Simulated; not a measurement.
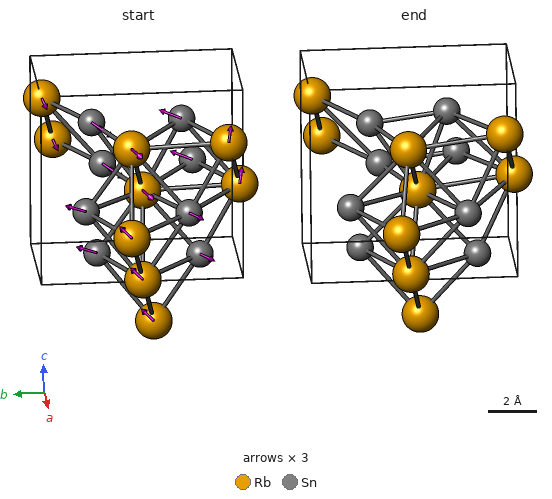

The structure of crystalline RbSn (a generated structure, set up in P1) (coarse preliminary run) before (left) and after (right) a relaxation, at one scale. The purple arrows give the displacements (the part carried along by the change of the cell is left out), magnified 3 times.

The picture is a ball-and-stick view of the cell of the calculation, repeated 2 × 1 × 1 with one cell outlined, seen from a free direction.

Computed with DFT PBE, scalar-relativistic, plane waves, PAW. (plane-wave cutoff 420 eV; k-point mesh 6 × 4 × 4; occupations gaussian; smearing width 0.2 eV; no spin polarisation; cell and atoms relaxed; force threshold 0.025 eV/Å; at most 60 steps)

Q: What changed between the two?

A: The run was cut off at its time limit before the relaxation converged, so the last structure is only a point on the way. The energy falls by 104 meV per atom in 2 geometry steps. Largest force component: 0.39 eV/Å at the start, 0.57 eV/Å at the end. The pressure goes from 0.95 to −0.31 GPa. The atom that moves furthest relative to the cell is a Sn atom (0.40 Å along [0 −3 −2]). By element the largest moves are Sn 0.40 Å, Rb 0.31 Å. The drawn cell changes as follows: a 4.191 → 4.178 Å (−0.3 %), b 8.542 → 8.736 Å (+2.3 %), c 8.612 → 8.895 Å (+3.3 %), α 90.0° → 89.0°, β 91.5° → 89.9°, γ 91.5° → 89.8°; the volume changes by +5.3 %. Among the contacts that change: Sn–Sn 3.811 → 3.287 Å, Rb–Sn 3.685 → 4.051 Å, Rb–Sn 3.641 → 3.975 Å, Rb–Sn 3.462 → 3.781 Å. The space group stays P1 (No. 1). Cost: 9.2 min on 1 thread of Arm Neoverse N1, with other jobs on the host, peak memory 0.88 GiB.
